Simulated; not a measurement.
# Is the response still linear at 0.35 V/Å? alpha-In2S3 ferroelectric layer bilayer, AB

The dipole of a slab grows in proportion to a weak field along its normal. Does the weak-field slope carry to a strong field?

**Method.** Plane waves with PAW datasets (the program's set soft_2), PBE-D3(BJ); atoms held at their relaxed places, 18 Å of vacuum, dipole correction, cell area 13.07 Å², 12×12 k-points, smearing 0.02585 eV. Without field the slab has no gap over 0.05 eV.

```tsv
run	field (V/Å)	dipole (e·Å)
run 1	−0.10	−0.31555
run 2	0.00	−0.19313
run 3	0.10	−0.07464
run 4	0.35	?
```

**Question.** What value belongs in the row marked “?”, and how far can the other rows tell?

A least-squares line through the 3 rows shown has slope 1.204550 and intercept −0.194440; no row lies more than 0.00131 e·Å off it. A perfect conductor with that slope would be 180.95 × 1.20455 / 13.07 = 16.68 Å thick. At 0.35 it gives 1.204550 × 0.35 + (−0.194440) = 0.22715 e·Å, beyond the rows fitted. Rounding and scatter of the rows alone allow about ±0.00459 e·Å there.

The run itself gives 0.23397 e·Å: a miss of +0.00682 e·Å. That is 1.6 % of the induced dipole, a small departure from the straight line.

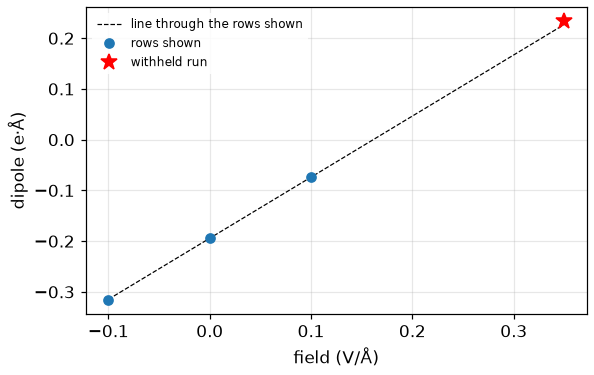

The fit and the withheld run.

Caveats: Ions are held, so this is the electronic response. Of the series that stay linear within 1 %, this collection keeps about one in seven, and it keeps all that bend. With a small gap or none the response hangs on mesh and smearing, which were not varied here.

Wall times in the study that this comes from, which may hold more runs than are used here (In2S3, 10 atoms, k-mesh 12×12×1, cutoff 420 eV), all on 4 threads of Arm Neoverse V1, shared host:

| run | level | runs | wall time |
| --- | --- | --- | --- |
| cell relaxation | PBE-D3(BJ) | 1 | 4.2 min |
| SCF, bands and DOS | PBE-D3(BJ) | 2 | 57 to 68 s each |
| SCF and bands | PBE-D3(BJ) | 4 | 41 to 45 s each |
| relaxation of atoms | PBE-D3(BJ) | 2 | 54 to 59 s each |
| SCF and bands | PBE, spin-orbit | 2 | 5.6 to 7.2 min each |

[Logs are printed without paths, hosts, clocks, repeated set-up lines and the standing remarks that a program may print on its own settings, such as how far it seeks lower states.]
